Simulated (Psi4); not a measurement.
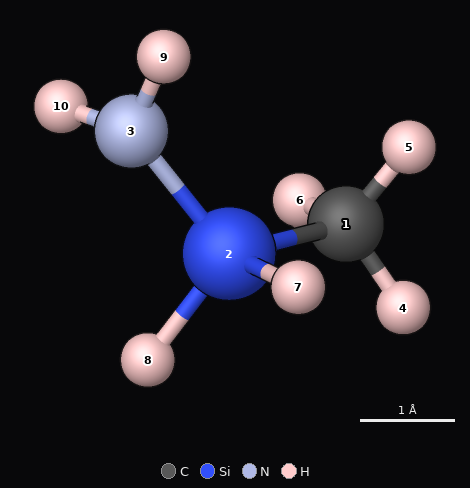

Fig. 1: The structure as given in the input (ball-and-stick view, seen at a tilt; atoms are numbered from 1 in the order of the input). Bond lengths as drawn: C–H 1.09 Å, C–Si 1.87 Å, H–N 1.01 Å, H–Si 1.49 Å and N–Si 1.72 Å.

## Run report: CH₇NSi, energy and gradient calculation

- system: CH₇NSi
- method: TPSSh/aug-cc-pVDZ, RKS (Psi4 1.11)

The geometry comes from this level: PBE0-D4/def2-TZVP.

Input file (ch7nsi.py):
```python
import psi4

psi4.set_memory(1600000000)
psi4.set_num_threads(1)
psi4.core.set_output_file('psi4.out', False)

mol = psi4.geometry("""
C     -1.164000     0.523700    -0.550500
Si     0.201300    -0.665200    -0.076700
N      1.478100    -0.020900     0.879700
H     -1.921800     0.016300    -1.155000
H     -0.773200     1.361000    -1.134500
H     -1.657900     0.930900     0.335700
H      0.818500    -1.192400    -1.324900
H     -0.399200    -1.784200     0.700500
H      2.165200     0.593000     0.474400
H      1.336200     0.186700     1.854400
symmetry c1
""")

psi4.set_options({
    'basis': 'aug-cc-pVDZ',
    'scf_type': 'df',
    'guess': 'sadno',
})

result, w = psi4.gradient('tpssh', return_wfn=True)
print('gradient / Eh bohr^-1')
print(result.np.round(6))
print(f'energy = {w.energy():.10f} Eh')
```

Machine: 1 thread of Intel Xeon @ 3.00GHz (Skylake/Cascade Lake), 64 GiB of memory available, shared host.

Run as:
```bash
python ch7nsi.py
```

What the program printed:
```
gradient() will perform analytic gradient computation.

   => Loading Basis Set <=

    Name: AUG-CC-PVDZ
    Role: ORBITAL
    Keyword: BASIS

         ---------------------------------------------------------
                                   SCF
                              RKS Reference
                        1 Threads,   1525 MiB Core
         ---------------------------------------------------------

  ==> Geometry <==

    Molecular point group: c1
    Full point group: C1

    Geometry (in Angstrom), charge = 0, multiplicity = 1:

       Center              X                  Y                   Z               Mass
    ------------   -----------------  -----------------  -----------------  -----------------
         C           -1.359398719321     0.728605231399    -0.604818580382    12.000000000000
         SI           0.005901280679    -0.460294768601    -0.131018580382    27.976926534650
         N            1.282701280679     0.184005231399     0.825381419618    14.003074004430
         H           -2.117198719321     0.221205231399    -1.209318580382     1.007825032230
         H           -0.968598719321     1.565905231399    -1.188818580382     1.007825032230
         H           -1.853298719321     1.135805231399     0.281381419618     1.007825032230
         H            0.623101280679    -0.987494768601    -1.379218580382     1.007825032230
         H           -0.594598719321    -1.579294768601     0.646181419618     1.007825032230
         H            1.969801280679     0.797905231399     0.420081419618     1.007825032230
         H            1.140801280679     0.391605231399     1.800081419618     1.007825032230

  Running in c1 symmetry.

  Rotational constants: A =      0.65016  B =      0.20023  C =      0.17165 [cm^-1]
  Rotational constants: A =  19491.30955  B =   6002.59850  C =   5145.99847 [MHz]
  Nuclear repulsion =  116.432124678707623

  Charge       = 0
  Multiplicity = 1
  Electrons    = 34
  Nalpha       = 17
  Nbeta        = 17

  ==> Algorithm <==

  SCF Algorithm Type is DF.
  DIIS enabled.
  MOM disabled.
  Fractional occupation disabled.
  Guess Type is SADNO.
  Energy threshold   = 1.00e-08
  Density threshold  = 1.00e-08
  Integral threshold = 1.00e-12

  ==> Primary Basis <==

  Basis Set: AUG-CC-PVDZ
    Blend: AUG-CC-PVDZ
    Number of shells: 64
    Number of basis functions: 136
    Number of Cartesian functions: 142
    Spherical Harmonics?: true
    Max angular momentum: 2

  ==> DFT Potential <==

   => LibXC <=

    Version 7.1.2

   => Composite Functional: TPSSH <=

    TPSSh Hyb-GGA Exchange-Correlation Functional

    Deriv               =              1
    GGA                 =           TRUE
    Meta                =           TRUE

    Exchange Hybrid     =           TRUE
    MP2 Hybrid          =          FALSE

   => Exchange Functionals <=

    0.9000   Tao, Perdew, Staroverov & Scuseria

   => Exact (HF) Exchange <=

    0.1000               HF

   => Correlation Functionals <=

    1.0000   Tao, Perdew, Staroverov & Scuseria

   => LibXC Density Thresholds  <==

    XC_HYB_MGGA_XC_TPSSH:  1.00E-15

   => Molecular Quadrature <=

    Radial Scheme          =       TREUTLER
    Pruning Scheme         =           NONE
    Nuclear Scheme         =       TREUTLER

    Blocking Scheme        =         OCTREE
    BS radius alpha        =              1
    Pruning alpha          =              1
    Radial Points          =             75
    Spherical Points       =            302
    Total Points           =         217405
    Total Blocks           =           1651
    Max Points             =            256
    Max Functions          =            136
    Weights Tolerance      =       1.00E-15

   => Loading Basis Set <=

    Name: (AUG-CC-PVDZ AUX)
    Role: JKFIT
    Keyword: DF_BASIS_SCF

  ==> Integral Setup <==

  DFHelper Memory: AOs need 0.077 GiB; user supplied 0.077 GiB.
  SCF_SUBTYPE=INCORE selected. In-core MEM_DF algorithm will be used.
  Using in-core AOs.

  ==> MemDFJK: Density-Fitted J/K Matrices <==

    J tasked:                   Yes
    K tasked:                   Yes
    wK tasked:                   No
    Memory [MiB]:                79
    Algorithm:                 Core
    Schwarz Cutoff:           1E-12
    Mask sparsity (%):       0.0000
    Fitting Condition:        1E-10

   => Auxiliary Basis Set <=

  Basis Set: (AUG-CC-PVDZ AUX)
    Blend: AUG-CC-PVDZ-JKFIT
    Number of shells: 180
    Number of basis functions: 524
    Number of Cartesian functions: 597
    Spherical Harmonics?: true
    Max angular momentum: 3

  Cached 50.0% of DFT collocation blocks in 1.011 [GiB].

  Minimum eigenvalue in the overlap matrix is 2.3234290072E-04.
  Reciprocal condition number of the overlap matrix is 1.9829392755E-05.
    Using symmetric orthogonalization.

  ==> Pre-Iterations <==

   -------------------------------------------------------
    Irrep   Nso     Nmo     Nalpha   Nbeta   Ndocc  Nsocc
   -------------------------------------------------------
     A        136     136      17      17      17       0
   -------------------------------------------------------
    Total     136     136      17      17      17       0
   -------------------------------------------------------

  ==> Iterations <==

                           Total Energy        Delta E     RMS |[F,P]|

   @DF-RKS iter   1:  -385.43307446487381   -3.85433e+02   1.07032e-02 DIIS/ADIIS
   @DF-RKS iter   2:  -386.26979294088380   -8.36718e-01   6.01077e-03 DIIS/ADIIS
   @DF-RKS iter   3:  -386.48257553421485   -2.12783e-01   3.74657e-03 DIIS/ADIIS
   @DF-RKS iter   4:  -386.62394641115316   -1.41371e-01   4.29278e-04 DIIS/ADIIS
   @DF-RKS iter   5:  -386.62526434871586   -1.31794e-03   2.35712e-04 DIIS/ADIIS
   @DF-RKS iter   6:  -386.62573113744872   -4.66789e-04   5.32826e-05 DIIS
   @DF-RKS iter   7:  -386.62575710316031   -2.59657e-05   1.20784e-05 DIIS
   @DF-RKS iter   8:  -386.62575868395260   -1.58079e-06   1.53557e-06 DIIS
   @DF-RKS iter   9:  -386.62575870810895   -2.41563e-08   3.29963e-07 DIIS
   @DF-RKS iter  10:  -386.62575870950849   -1.39954e-09   4.78890e-08 DIIS
   @DF-RKS iter  11:  -386.62575870953577   -2.72848e-11   7.63320e-09 DIIS
  Energy and wave function converged.

  ==> Post-Iterations <==

   Electrons on quadrature grid:
      Ntotal   =   34.0000303289 ; deviation = 3.033e-05

    Orbital Energies [Eh]
    ---------------------

    Doubly Occupied:

       1A    -66.006610     2A    -14.239420     3A    -10.101583
       4A     -5.221187     5A     -3.570001     6A     -3.568808
       7A     -3.568098     8A     -0.827523     9A     -0.676879
      10A     -0.502793    11A     -0.471463    12A     -0.394278
      13A     -0.388361    14A     -0.363383    15A     -0.315719
      16A     -0.312171    17A     -0.235228

    Virtual:

      18A     -0.014693    19A      0.004457    20A      0.017518
      21A      0.018784    22A      0.035718    23A      0.043792
      24A      0.046179    25A      0.047559    26A      0.051640
      27A      0.071173    28A      0.081387    29A      0.094735
      30A      0.099314    31A      0.107807    32A      0.119429
      33A      0.121423    34A      0.124636    35A      0.135185
      36A      0.135304    37A      0.139134    38A      0.148068
      39A      0.150128    40A      0.156458    41A      0.163250
      42A      0.182228    43A      0.215891    44A      0.244825
      45A      0.252669    46A      0.261269    47A      0.283421
      48A      0.298145    49A      0.322017    50A      0.326266
      51A      0.332189    52A      0.348533    53A      0.358126
      54A      0.375261    55A      0.378948    56A      0.390572
      57A      0.390630    58A      0.405608    59A      0.420273
      60A      0.424912    61A      0.425944    62A      0.433429
      63A      0.444793    64A      0.457364    65A      0.467338
      66A      0.470842    67A      0.488429    68A      0.513162
      69A      0.523078    70A      0.542562    71A      0.545737
      72A      0.566703    73A      0.591680    74A      0.601335
      75A      0.611531    76A      0.611826    77A      0.635231
      78A      0.635662    79A      0.666296    80A      0.717989
      81A      0.718558    82A      0.748980    83A      0.752115
      84A      0.803648    85A      0.808707    86A      0.823337
      87A      0.867874    88A      0.885853    89A      0.921846
      90A      0.936068    91A      0.960104    92A      0.965871
      93A      1.021522    94A      1.099430    95A      1.151645
      96A      1.157985    97A      1.191371    98A      1.219775
      99A      1.220023   100A      1.302811   101A      1.347364
     102A      1.555654   103A      1.586616   104A      1.653190
     105A      1.682174   106A      1.699148   107A      1.743044
     108A      1.768864   109A      1.793180   110A      1.830919
     111A      1.852767   112A      1.859695   113A      1.868022
     114A      1.879284   115A      1.929986   116A      1.953029
     117A      1.966468   118A      1.973601   119A      2.026467
     120A      2.062724   121A      2.091790   122A      2.138085
     123A      2.138417   124A      2.217957   125A      2.222860
     126A      2.262379   127A      2.292137   128A      2.330550
     129A      2.463217   130A      2.478327   131A      2.543062
     132A      2.609400   133A      2.680938   134A      2.698411
     135A      3.001097   136A      3.196727

    Final Occupation by Irrep:
              A
    DOCC [    17 ]
    NA   [    17 ]
    NB   [    17 ]

  @DF-RKS Final Energy:  -386.62575870953577

   => Energetics <=

    Nuclear Repulsion Energy =            116.4321246787076234
    One-Electron Energy =                -762.3891369152004245
    Two-Electron Energy =                 291.8210752618296056
    DFT Exchange-Correlation Energy =     -32.4898217348725780
    Empirical Dispersion Energy =           0.0000000000000000
    VV10 Nonlocal Energy =                  0.0000000000000000
    Total Energy =                       -386.6257587095357735

Computation Completed

Properties will be evaluated at   0.000000,   0.000000,   0.000000 [a0]

Properties computed using the SCF density matrix

 Multipole Moments:

 ------------------------------------------------------------------------------------
     Multipole            Electronic (a.u.)      Nuclear  (a.u.)        Total (a.u.)
 ------------------------------------------------------------------------------------

 L = 1.  Multiply by 2.5417464519 to convert [e a0] to [Debye]
 Dipole X            :          1.6894305           -1.6910336           -0.0016031
 Dipole Y            :         -0.9140661            1.4384177            0.5243517
 Dipole Z            :          0.7484150           -0.5955127            0.1529023
 Magnitude           :                                                    0.5461926

 ------------------------------------------------------------------------------------

	total time  =         41 seconds =       0.68 minutes

         ------------------------------------------------------------
                                   SCF GRAD
         ------------------------------------------------------------

  ==> Geometry <==

    Molecular point group: c1
    Full point group: C1

    Geometry (in Angstrom), charge = 0, multiplicity = 1:

       Center              X                  Y                   Z               Mass
    ------------   -----------------  -----------------  -----------------  -----------------
         C           -1.359398719321     0.728605231399    -0.604818580382    12.000000000000
         SI           0.005901280679    -0.460294768601    -0.131018580382    27.976926534650
         N            1.282701280679     0.184005231399     0.825381419618    14.003074004430
         H           -2.117198719321     0.221205231399    -1.209318580382     1.007825032230
         H           -0.968598719321     1.565905231399    -1.188818580382     1.007825032230
         H           -1.853298719321     1.135805231399     0.281381419618     1.007825032230
         H            0.623101280679    -0.987494768601    -1.379218580382     1.007825032230
         H           -0.594598719321    -1.579294768601     0.646181419618     1.007825032230
         H            1.969801280679     0.797905231399     0.420081419618     1.007825032230
         H            1.140801280679     0.391605231399     1.800081419618     1.007825032230

  Nuclear repulsion =  116.432124678707623

  ==> Basis Set <==

  Basis Set: AUG-CC-PVDZ
    Blend: AUG-CC-PVDZ
    Number of shells: 64
    Number of basis functions: 136
    Number of Cartesian functions: 142
    Spherical Harmonics?: true
    Max angular momentum: 2

  ==> DFJKGrad: Density-Fitted SCF Gradients <==

    Gradient:                    1
    J tasked:                  Yes
    K tasked:                  Yes
    wK tasked:                  No
    Integrals threads:           1
    Memory [MiB]:             1144
    Schwarz Cutoff:          1E-12
    Fitting Condition:       1E-10

   => Auxiliary Basis Set <=

  Basis Set: (AUG-CC-PVDZ AUX)
    Blend: AUG-CC-PVDZ-JKFIT
    Number of shells: 180
    Number of basis functions: 524
    Number of Cartesian functions: 597
    Spherical Harmonics?: true
    Max angular momentum: 3

  ==> DFT Potential <==

   => LibXC <=

    Version 7.1.2

   => Composite Functional: TPSSH <=

    TPSSh Hyb-GGA Exchange-Correlation Functional

    Deriv               =              1
    GGA                 =           TRUE
    Meta                =           TRUE

    Exchange Hybrid     =           TRUE
    MP2 Hybrid          =          FALSE

   => Exchange Functionals <=

    0.9000   Tao, Perdew, Staroverov & Scuseria

   => Exact (HF) Exchange <=

    0.1000               HF

   => Correlation Functionals <=

    1.0000   Tao, Perdew, Staroverov & Scuseria

   => LibXC Density Thresholds  <==

    XC_HYB_MGGA_XC_TPSSH:  1.00E-15

   => Molecular Quadrature <=

    Radial Scheme          =       TREUTLER
    Pruning Scheme         =           NONE
    Nuclear Scheme         =       TREUTLER

    Blocking Scheme        =         OCTREE
    BS radius alpha        =              1
    Pruning alpha          =              1
    Radial Points          =             75
    Spherical Points       =            302
    Total Points           =         217405
    Total Blocks           =           1651
    Max Points             =            256
    Max Functions          =            136
    Weights Tolerance      =       1.00E-15

  -Total Gradient:
     Atom            X                  Y                   Z
    ------   -----------------  -----------------  -----------------
       1        0.001659080258    -0.000742731180     0.000701278184
       2        0.008859260754     0.008808238645     0.007914489771
       3       -0.010631276708    -0.000188717291    -0.006458960719
       4        0.003724146375     0.001964198237     0.002814330642
       5       -0.001421691733    -0.004122583403     0.002702188054
       6        0.002506976282    -0.002171450604    -0.003815526826
       7       -0.001256843931     0.000847915019     0.001723828339
       8        0.000600955224     0.001751524638    -0.001360552712
       9       -0.004392253775    -0.004277775841     0.001927205222
      10        0.000440232685    -0.001910671770    -0.006107203918

	total time  =          7 seconds =       0.12 minutes
```

Standard output:
```
gradient / Eh bohr^-1
[[ 0.001659 -0.000743  0.000701]
 [ 0.008859  0.008808  0.007914]
 [-0.010631 -0.000189 -0.006459]
 [ 0.003724  0.001964  0.002814]
 [-0.001422 -0.004123  0.002702]
 [ 0.002507 -0.002171 -0.003816]
 [-0.001257  0.000848  0.001724]
 [ 0.000601  0.001752 -0.001361]
 [-0.004392 -0.004278  0.001927]
 [ 0.00044  -0.001911 -0.006107]]
energy = -386.6257587095 Eh
```

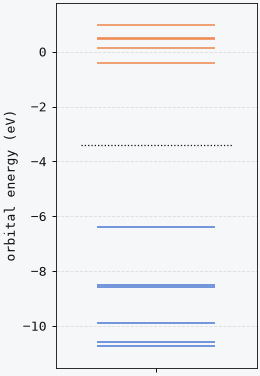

Fig. 2: Orbital energies near the frontier; the dotted line parts filled from empty levels, and levels within 0.02 eV of each other stand side by side. Highest filled −6.40 eV, lowest empty −0.40 eV, 6.00 eV apart.

Key numbers:

- outcome: converged
- total energy: −386.625759 hartree
- basis functions: 136
- largest force: 0.760 eV/Å
- HOMO: −6.40 eV
- LUMO: −0.40 eV
- dipole moment: 1.39 D
- wall time: 49 s
- peak memory: 1.4 GiB
